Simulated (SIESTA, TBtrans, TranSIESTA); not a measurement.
# 5 layers of Pt in Fe(100), on the host's in-plane sites: electron transport, part 3 of 4

Aim: the magnetoresistance of 5 layers of Pt in Fe(100), on the host's in-plane sites. The current runs along the third cell vector; the first and last atoms are layers of the leads.

SIESTA 5.4.2, TranSIESTA 5.4.2 and TBtrans 5.4.2; LDA, numerical atomic orbitals (SZP), PseudoDojo norm-conserving files converted to PSML; Green functions with half-infinite leads (the session's first sound run).

So far. Step 2 (Bulk run of the lead): SIESTA lists orbital radii in bohr. The longest on the lead's atoms, 6.52 bohr, is 3.45 Å, so two such orbitals overlap up to 6.90 Å; the nearest atoms of layers two apart are 10.11 Å apart. The projectors of the pseudopotentials let the Hamiltonian reach a little farther than the overlap. Step 3 (The junction at zero bias, case parallel): The open region is not held to a fixed charge; it ends 1.5e-4 electron over neutrality, which is small.

## (4) Transmission at zero bias, case parallel

This step: LDA, numerical atomic orbitals (SZP), PseudoDojo norm-conserving files converted to PSML; open system by non-equilibrium Green functions (TBtrans 5.4.2).

With the Hamiltonian fixed, the transmission follows on an energy grid along the real axis; no further self-consistency is needed.

File TBT.fdf:

```
TS.Voltage 0 eV
%block TBT.k
  18 0 0 0.0
  0 18 0 0.0
  0 0 1 0.0
%endblock TBT.k
%block TBT.Contour.line
  from -1.02 eV to 1.02 eV
  delta 0.04 eV
  method mid-rule
%endblock TBT.Contour.line
TBT.T.Bulk true
TBT.DOS.Gf true
TBT.T.Eig 0
TBT.Elecs.Eta 0.0001 eV
%include DEV.fdf
```

Started as:

```console
> OMP_NUM_THREADS=1 mpirun -n 8 tbtrans TBT.fdf > parallel.tbt0.out
```

Output:

```text
[set-up: chosen lines alone; mixer, timer, moment and ruler lines and repeats of a warning are left out throughout]
                           *  WELCOME TO TBtrans  *
reinit: Reading from file TBT.fdf
reinit: System Label: DEV
tbt: Number of transport k-points = 164
tbt: Electronic temperature (reference)             =  300.0000 K
tbt: No applied bias
tbt:           >> Electrodes <<
tbt: >> Left
tbt:   Chemical shift                               =    0.000000 eV
tbt:   Electronic temperature                       =  300.000000 K
tbt:   Electrode self-energy imaginary Eta          =  0.1000E-03 eV
tbt: >> Right
tbt:   Chemical shift                               =    0.000000 eV
tbt:   Electronic temperature                       =  300.000000 K
tbt:   Electrode self-energy imaginary Eta          =  0.1000E-03 eV
ts:              >> TBtrans contour <<
 Left principal cell is perfect!
 Right principal cell is perfect!
Region (10): [A]-device
  [ 7 -- 16 ]
  [ 1 -- 6 ]
  [ 7 -- 10 ]
  [ 17 -- 22 ]
  [ 13 -- 16 ]
Region (3): [TRI] device region
tbt: [memory] sum of electrode and sparse: 6.492 MB
tbt: Estimated file size of DEV.TBT_UP.nc: 9.230 MB
[...]
Currents (ensure entire Fermi function window):
Left -> Right, V [V] / I [A]:  0.00000     V /  0.00000     A
Left -> Right, V [V] / P [W]:  0.00000     V /  0.00000     W
[...]
tbt: Estimated file size of DEV.TBT_DN.nc: 9.230 MB
[...]
Currents (ensure entire Fermi function window):
Left -> Right, V [V] / I [A]:  0.00000     V /  0.00000     A
Left -> Right, V [V] / P [W]:  0.00000     V /  0.00000     W
```

Run time: 83 s. Hardware: 8 MPI ranks of AMD EPYC 7B13 (Zen 3), shared host; peak memory 0.48 GiB.

Numbers from this step:

| Property | Result |
| --- | --- |
| transmission of spin up | 1.074 |
| transmission of spin down | 0.1741 |
| open channels, spin up | 2.071 |
| open channels, spin down | 0.7093 |
| conductance | 0.6148 G₀ |
| conductance per area | 5.95e14 S/m² |
| thermopower | 5.090 μV/K |

Each spin. The transmission by energy, zero at the Fermi level:

| energy (eV) | up | down |
| --- | --- | --- |
| -1.000 | 0.829 | 0.469 |
| -0.960 | 0.903 | 0.503 |
| -0.800 | 1.16 | 0.351 |
| -0.720 | 1.36 | 0.291 |
| -0.600 | 1.29 | 0.307 |
| -0.480 | 1.35 | 0.210 |
| -0.400 | 1.20 | 0.162 |
| -0.200 | 1.14 | 0.138 |
| -0.120 | 1.19 | 0.173 |
| 0.000 | 1.07 | 0.174 |
| 0.200 | 0.890 | 0.168 |
| 0.400 | 0.758 | 0.202 |
| 0.600 | 0.796 | 0.281 |
| 0.800 | 0.796 | 0.375 |
| 0.880 | 0.839 | 0.425 |
| 1.000 | 0.853 | 0.407 |

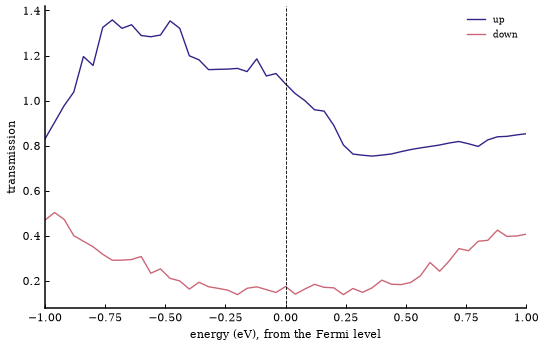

Transmission against energy.

At the mean Fermi level; k in fractions of b1, b2. Transmission by k, spin up, the first 40 of 164 rows:

| k1 | k2 | weight | t |
| --- | --- | --- | --- |
| -0.4444 | 0 | 0.006173 | 0.7945 |
| -0.3889 | 0 | 0.006173 | 1.533 |
| -0.3333 | 0 | 0.006173 | 1.969 |
| -0.2778 | 0 | 0.006173 | 2.476 |
| -0.2222 | 0 | 0.006173 | 1.724 |
| -0.1667 | 0 | 0.006173 | 1.717 |
| -0.1111 | 0 | 0.006173 | 1.886 |
| -0.05556 | 0 | 0.006173 | 1.406 |
| 0 | 0 | 0.003086 | 1.785 |
| 0.5 | 0 | 0.003086 | 0.7714 |
| -0.4444 | 0.05556 | 0.006173 | 0.5728 |
| -0.3889 | 0.05556 | 0.006173 | 0.9986 |
| -0.3333 | 0.05556 | 0.006173 | 1.074 |
| -0.2778 | 0.05556 | 0.006173 | 1.159 |
| -0.2222 | 0.05556 | 0.006173 | 1.077 |
| -0.1667 | 0.05556 | 0.006173 | 1.132 |
| -0.1111 | 0.05556 | 0.006173 | 1.538 |
| -0.05556 | 0.05556 | 0.006173 | 1.403 |
| 0 | 0.05556 | 0.006173 | 1.406 |
| 0.05556 | 0.05556 | 0.006173 | 1.403 |
| 0.1111 | 0.05556 | 0.006173 | 1.538 |
| 0.1667 | 0.05556 | 0.006173 | 1.132 |
| 0.2222 | 0.05556 | 0.006173 | 1.077 |
| 0.2778 | 0.05556 | 0.006173 | 1.159 |
| 0.3333 | 0.05556 | 0.006173 | 1.074 |
| 0.3889 | 0.05556 | 0.006173 | 0.9986 |
| 0.4444 | 0.05556 | 0.006173 | 0.5728 |
| 0.5 | 0.05556 | 0.006173 | 1.12e-8 |
| -0.4444 | 0.1111 | 0.006173 | 0.2394 |
| -0.3889 | 0.1111 | 0.006173 | 0.9888 |
| -0.3333 | 0.1111 | 0.006173 | 0.9952 |
| -0.2778 | 0.1111 | 0.006173 | 1.013 |
| -0.2222 | 0.1111 | 0.006173 | 1.037 |
| -0.1667 | 0.1111 | 0.006173 | 1.186 |
| -0.1111 | 0.1111 | 0.006173 | 1.407 |
| -0.05556 | 0.1111 | 0.006173 | 1.538 |
| 0 | 0.1111 | 0.006173 | 1.886 |
| 0.05556 | 0.1111 | 0.006173 | 1.538 |
| 0.1111 | 0.1111 | 0.006173 | 1.407 |
| 0.1667 | 0.1111 | 0.006173 | 1.186 |

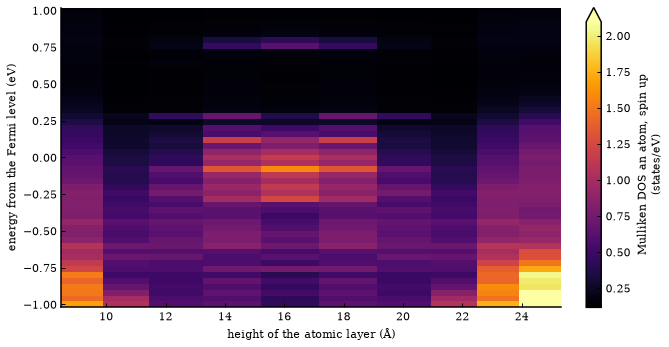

Mulliken DOS an atom, spin up over height of the atomic layer and energy from the Fermi level.

At the mean Fermi level; k in fractions of b1, b2. Transmission by k, spin down, the first 40 of 164 rows:

| k1 | k2 | weight | t |
| --- | --- | --- | --- |
| -0.4444 | 0 | 0.006173 | 0.04145 |
| -0.3889 | 0 | 0.006173 | 0.006679 |
| -0.3333 | 0 | 0.006173 | 0.3526 |
| -0.2778 | 0 | 0.006173 | 0.3257 |
| -0.2222 | 0 | 0.006173 | 1.013 |
| -0.1667 | 0 | 0.006173 | 0.9147 |
| -0.1111 | 0 | 0.006173 | 1.002 |
| -0.05556 | 0 | 0.006173 | 0.5315 |
| 0 | 0 | 0.003086 | 0.9535 |
| 0.5 | 0 | 0.003086 | 0.9513 |
| -0.4444 | 0.05556 | 0.006173 | 6.05e-6 |
| -0.3889 | 0.05556 | 0.006173 | 0.02265 |
| -0.3333 | 0.05556 | 0.006173 | 0.1008 |
| -0.2778 | 0.05556 | 0.006173 | 0.02563 |
| -0.2222 | 0.05556 | 0.006173 | 0.6938 |
| -0.1667 | 0.05556 | 0.006173 | 0.3199 |
| -0.1111 | 0.05556 | 0.006173 | 0.07541 |
| -0.05556 | 0.05556 | 0.006173 | 0.1038 |
| 0 | 0.05556 | 0.006173 | 0.5315 |
| 0.05556 | 0.05556 | 0.006173 | 0.1038 |
| 0.1111 | 0.05556 | 0.006173 | 0.07541 |
| 0.1667 | 0.05556 | 0.006173 | 0.3199 |
| 0.2222 | 0.05556 | 0.006173 | 0.6938 |
| 0.2778 | 0.05556 | 0.006173 | 0.02563 |
| 0.3333 | 0.05556 | 0.006173 | 0.1008 |
| 0.3889 | 0.05556 | 0.006173 | 0.02265 |
| 0.4444 | 0.05556 | 0.006173 | 6.05e-6 |
| 0.5 | 0.05556 | 0.006173 | 0.1306 |
| -0.4444 | 0.1111 | 0.006173 | 2.39e-8 |
| -0.3889 | 0.1111 | 0.006173 | 4.65e-9 |
| -0.3333 | 0.1111 | 0.006173 | 0.001925 |
| -0.2778 | 0.1111 | 0.006173 | 0.5154 |
| -0.2222 | 0.1111 | 0.006173 | 0.5592 |
| -0.1667 | 0.1111 | 0.006173 | 0.6225 |
| -0.1111 | 0.1111 | 0.006173 | 0.1554 |
| -0.05556 | 0.1111 | 0.006173 | 0.07541 |
| 0 | 0.1111 | 0.006173 | 1.002 |
| 0.05556 | 0.1111 | 0.006173 | 0.07541 |
| 0.1111 | 0.1111 | 0.006173 | 0.1554 |
| 0.1667 | 0.1111 | 0.006173 | 0.6225 |

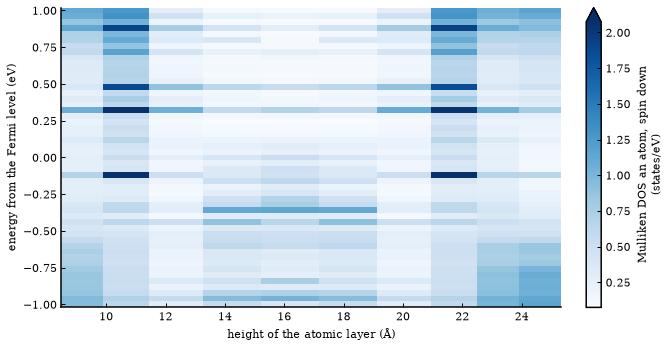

Mulliken DOS an atom, spin down over height of the atomic layer and energy from the Fermi level.

Each spin. Table of open channels of the lead by energy, zero at the Fermi level:

| energy (eV) | up | down |
| --- | --- | --- |
| -1.000 | 2.53 | 2.52 |
| -0.880 | 2.40 | 2.52 |
| -0.760 | 2.70 | 2.14 |
| -0.640 | 2.48 | 1.85 |
| -0.520 | 2.39 | 1.34 |
| -0.400 | 2.25 | 0.919 |
| -0.280 | 2.19 | 0.857 |
| -0.160 | 2.16 | 0.808 |
| -0.040 | 2.12 | 0.758 |
| 0.000 | 2.07 | 0.709 |
| 0.040 | 2.01 | 0.734 |
| 0.160 | 1.84 | 0.814 |
| 0.280 | 1.51 | 0.839 |
| 0.400 | 1.24 | 1.09 |
| 0.520 | 1.10 | 1.16 |
| 0.640 | 1.11 | 1.48 |
| 0.760 | 1.12 | 1.95 |
| 0.880 | 1.17 | 2.24 |
| 1.000 | 1.19 | 2.58 |

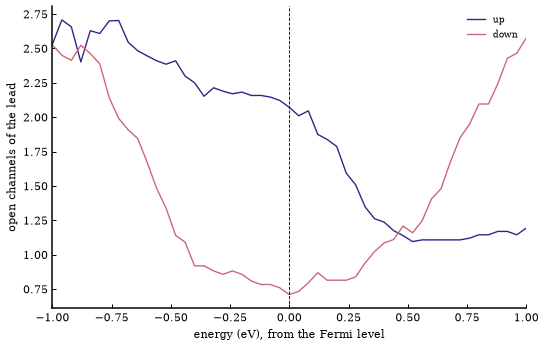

Open channels of the lead, plotted against energy.

The density of states has structure finer than the step of the table below, so its rows give means over 0.1 eV, whole bins alone (the curve runs from -1 to 1 eV). Peaks (eV: height): up -0.60: 8.49, -0.08: 8.50, 0.28: 4.06, 0.76: 2.74; down -0.96: 8.57, -0.36: 6.39, -0.12: 11.6, 0.32: 11.1, 0.48: 8.60, 0.88: 9.82, 0.96: 7.46.

Each spin; device region. The density of states by energy, zero at the Fermi level; means over each step; values in states/eV:

| energy (eV) | up | down |
| --- | --- | --- |
| -0.9 | 9.53 | 6.44 |
| -0.8 | 8.60 | 5.43 |
| -0.7 | 7.93 | 4.79 |
| -0.6 | 7.87 | 5.10 |
| -0.5 | 7.18 | 4.35 |
| -0.4 | 6.65 | 4.66 |
| -0.3 | 7.16 | 4.21 |
| -0.2 | 7.45 | 3.18 |
| -0.1 | 7.43 | 6.01 |
| 0.0 | 6.51 | 2.95 |
| 0.1 | 5.51 | 2.83 |
| 0.2 | 4.00 | 2.24 |
| 0.3 | 2.75 | 5.51 |
| 0.4 | 1.61 | 3.79 |
| 0.5 | 1.42 | 4.97 |
| 0.6 | 1.42 | 3.06 |
| 0.7 | 1.68 | 4.29 |
| 0.8 | 2.15 | 5.41 |
| 0.9 | 1.49 | 7.20 |

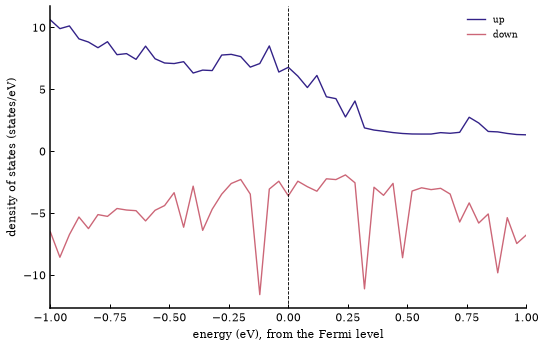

Density of states against energy. Down spins are drawn negative.

The conductance is 0.615 G0. By hand: With G0 = 2e²/h = 77.48 µS, G = 0.615 × 77.48 µS = 47.6 µS, a resistance of 21.0 kΩ a cell. Mott's formula S = −(π²k²T/3e) d ln T/dE has the factor 7.33 µV/K × eV at 300 K; T(−0.05 eV) = 1.268 and T(+0.05 eV) = 1.169 give a slope of -0.813 per eV and S ≈ 5.96 µV/K, against 5.09 from the full integral. Per area that is a resistance of 0.00168 Ω µm².

## (5) The second electrode, moments turned, case antiparallel

This step: LDA, numerical atomic orbitals (SZP), PseudoDojo norm-conserving files converted to PSML; periodic bulk run (SIESTA 5.4.2).

System of this step: principal layer of the right lead, moments turned. The cell holds 6 atoms: 6 Fe. Cell: a = 2.830 Å, b = 2.830 Å, c = 8.490 Å, α = 90.0°, β = 90.0°, γ = 90.0°. The structure's axis is c.

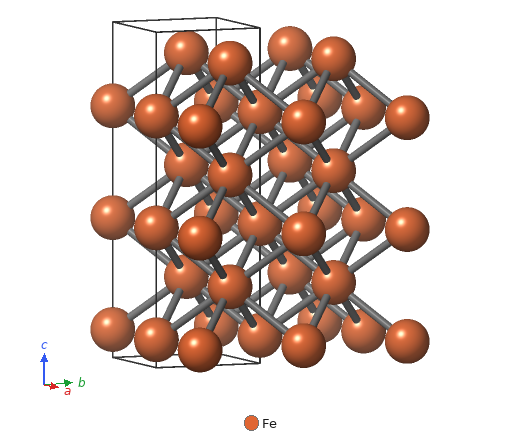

The cell of this step (iron orange). 2×2×1 cells are drawn. Some periodic images of atoms are drawn too.

With opposed moments the two leads differ, so the upper one needs an electrode run of its own, started with the moments turned.

File ELECR.fdf:

```
SystemLabel ELECR
NumberOfAtoms 6
NumberOfSpecies 2
%block ChemicalSpeciesLabel
  1 26 Fe
  2 78 Pt
%endblock ChemicalSpeciesLabel
LatticeConstant 1.0 Ang
%block LatticeVectors
  2.830000 0.000000 0.000000
  0.000000 2.830000 0.000000
  0.000000 0.000000 8.490000
%endblock LatticeVectors
AtomicCoordinatesFormat Ang
%block AtomicCoordinatesAndAtomicSpecies
  0.000000 0.000000 0.707500 1
  1.415000 1.415000 2.122500 1
  0.000000 0.000000 3.537500 1
  1.415000 1.415000 4.952500 1
  0.000000 0.000000 6.367500 1
  1.415000 1.415000 7.782500 1
%endblock AtomicCoordinatesAndAtomicSpecies
%block DM.InitSpin
  1 -2.50
  2 -2.50
  3 -2.50
  4 -2.50
  5 -2.50
  6 -2.50
%endblock DM.InitSpin
XC.Functional LDA
XC.Authors PW92
PAO.BasisSize SZP
PAO.EnergyShift 0.01 Ry
PAO.SplitNorm 0.15
Mesh.Cutoff 300 Ry
ElectronicTemperature 300 K
Spin polarized
MaxSCFIterations 200
SCF.MustConverge true
SCF.DM.Tolerance 0.0001
SCF.H.Tolerance 0.001 eV
SCF.Mixer.Method Pulay
SCF.Mixer.Weight 0.05
SCF.Mixer.History 10
WriteMullikenPop 1
%block kgrid.MonkhorstPack
  10 0 0 0.0
  0 10 0 0.0
  0 0 12 0.0
%endblock kgrid.MonkhorstPack
Diag.ParallelOverK true
TS.HS.Save true
TS.DE.Save true
```

Started as:

```console
> OMP_NUM_THREADS=1 mpirun -n 8 siesta ELECR.fdf > antiparallel.lead2.out
```

Output:

```text
[set-up: chosen lines alone; mixer, timer, moment and ruler lines and repeats of a warning are left out throughout]
                           *  WELCOME TO SIESTA  *
reinit: Reading from file ELECR.fdf
reinit: System Label: ELECR
Semicore shell(s) with  8 electrons included in the valence for Fe
Semicore shell(s) with  8 electrons included in the valence for Pt
# WARNING: This information might be incomplete!
siesta: System type = bulk
initatomlists: Number of atoms, orbitals, and projectors:      6    78   108
redata: Spin configuration                          = collinear
redata: Mesh Cutoff                                 =   300.0000 Ry
redata: Max. number of SCF Iter                     =      200
Total number of electrons:    96.000000
siesta: k-grid: Number of k-points = 660
Attempting to read DM from file... Failed...
InitMesh: MESH = 30 x 30 x 90 = 81000
InitMesh: Mesh cutoff (required, used) =   300.000   310.579 Ry
[...]
iscf     Eharris(eV)        E_KS(eV)     FreeEng(eV)     dDmax    Ef(eV) dHmax(eV)
   scf:    1   -20403.514075   -20433.630675   -20433.642012  0.892405 -2.418924  6.952719
   scf:    2   -20435.652995   -20434.656675   -20434.668027  0.015292 -2.642607  6.241725
   scf:    3   -20440.371730   -20438.886925   -20438.900231  0.115408 -4.571103  0.361122
   scf:    4   -20438.927331   -20438.915650   -20438.928371  0.007325 -4.439585  0.199176
   scf:    5   -20438.946109   -20438.930365   -20438.942606  0.013278 -4.361759  0.208582
   scf:    6   -20438.936054   -20438.933354   -20438.945715  0.002438 -4.385398  0.171719
   scf:    7   -20438.940498   -20438.937546   -20438.949920  0.003462 -4.421662  0.020626
   scf:    8   -20438.937553   -20438.937560   -20438.949941  0.000289 -4.426211  0.008970
   scf:    9   -20438.937836   -20438.937687   -20438.950038  0.000865 -4.422993  0.003733
   scf:   10   -20438.937700   -20438.937694   -20438.950042  0.000069 -4.422823  0.003274
   scf:   11   -20438.937730   -20438.937710   -20438.950053  0.000268 -4.422302  0.002241
   scf:   12   -20438.937717   -20438.937714   -20438.950054  0.000153 -4.421032  0.001797
   scf:   13   -20438.937712   -20438.937713   -20438.950054  0.000025 -4.421538  0.000241
SCF Convergence by DM+H criterion
max |DM_out - DM_in|         :     0.0000254245
max |H_out - H_in|      (eV) :     0.0002405494
SCF cycle converged after 13 iterations
[...]
siesta: E_KS(eV) =           -20438.9377
[...]
Max    0.000000    constrained
[...]
siesta: Final energy (eV):
siesta:  Band Struct. =   -3452.007347
siesta:       Kinetic =    9452.625019
siesta:       Hartree =    5035.449189
siesta:         Edftu =       0.000000
siesta:       Eso     =       0.000000
siesta:    Ext. field =       0.000000
siesta:         Exch. =   -2654.343794
siesta:         Corr. =    -221.745310
siesta:     Bulk bias =       0.000000
siesta:   Exch.-corr. =   -2876.089104
siesta:  Ion-electron =  -20070.289913
siesta:       Ion-ion =  -11980.632904
siesta:       Ekinion =       0.000000
siesta: D3 dispersion =       0.000000
siesta:         Total =  -20438.937713
siesta:         Fermi =      -4.421538
[...]
WARNING: BASIS_ENTHALPY and BASIS_HARRIS_ENTHALPY files are deprecated. They will be removed in future releases.
[...]
Mulliken Atomic Populations:
Atom #   charge [q] valence [e]      Sz [e]  Species
     1    -0.000000   16.000000   -2.108322  Fe
     2    -0.000000   16.000000   -2.108322  Fe
     3    -0.000000   16.000000   -2.108322  Fe
     4     0.000000   16.000000   -2.108322  Fe
     5     0.000000   16.000000   -2.108322  Fe
     6     0.000000   16.000000   -2.108322  Fe
-------------------------------------------
 Total     0.000000              -12.649933
[...]
Job completed
Job completed
```

Wall time 17 s (8 MPI ranks); peak memory 1.4 GiB.

Numbers from this step:

* orbitals: 78

[end of part 3 of 4]

[Logs are printed without paths, hosts, clocks, repeated set-up lines and the standing remarks that a program may print on its own settings, such as how far it seeks lower states.]

[Hosts, paths, dates, database ids (printed as entryN), source tags and the programs' standing remarks are cut or masked in the printed files.]

[The hand estimate by Mott's formula is printed only where it lies within 25 % of the full integral.]
